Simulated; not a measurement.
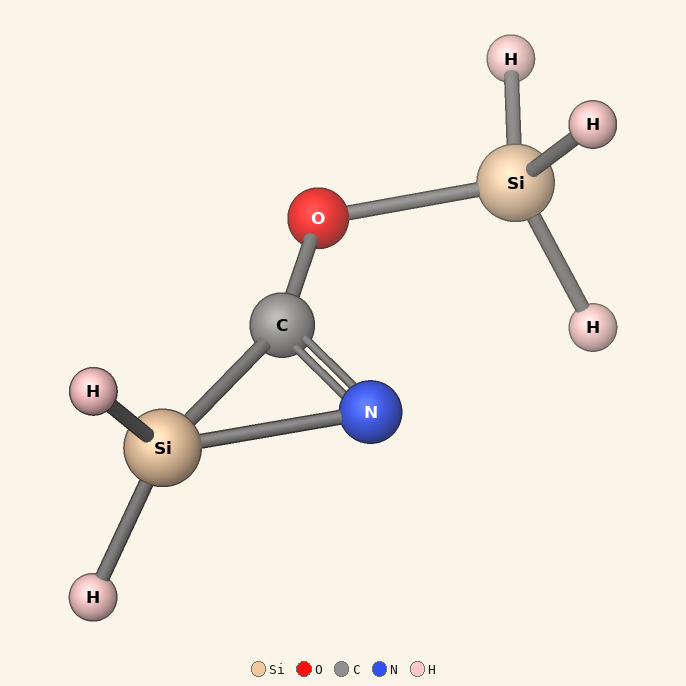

Orthographic view. Distant atoms are faded towards the background colour. The geometry was computed by an optimisation with PBE-D4/def2-SVP. No frequency run is at hand to confirm it as a minimum.

Write the InChI string.

Answer. InChI=1S/CH5NOSi2/c4-3-1-2-5-1/h5H2,4H3

The calculation behind this (10 atoms in its input) took 13 s on 4 threads of Arm Neoverse V1. The host was shared with other jobs. The program was a development build.
